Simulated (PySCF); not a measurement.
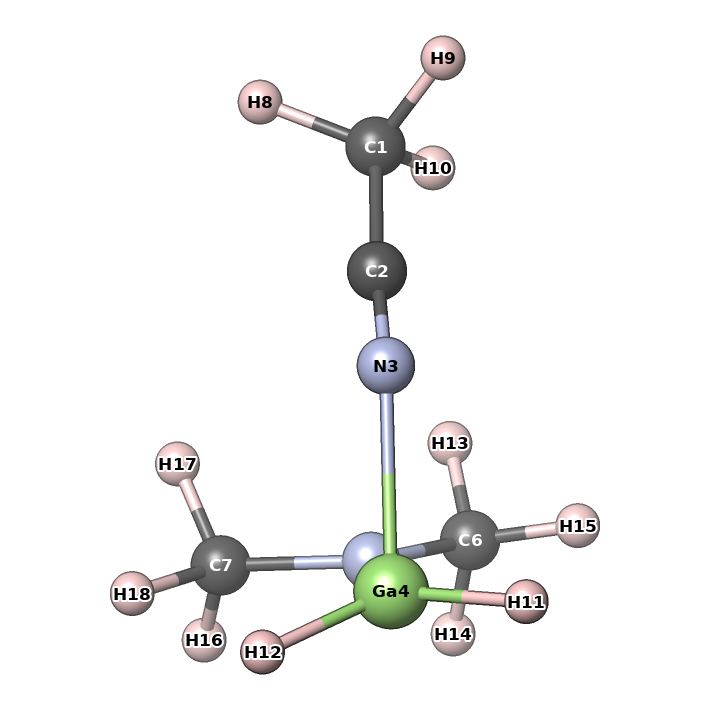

N5 lies behind Ga4. The molecule seen nearly along the Ga4–N5 bond, Ga4 in front. Depth is shown by fading: the farther an atom, the more it takes the colour of the background. Geometry: a frame of a GFN2-xTB molecular-dynamics simulation, not a minimum.

Q: What is the torsion angle N3–Ga4–N5–C6? The sign is positive where the front bond must turn clockwise to cover the back bond.

A: 88°, about perpendicular.

Run time: the PBE0/pcSseg-1 NMR shielding run behind this (18 atoms in its input) needed 79 s of wall time on one thread (processor not recorded).
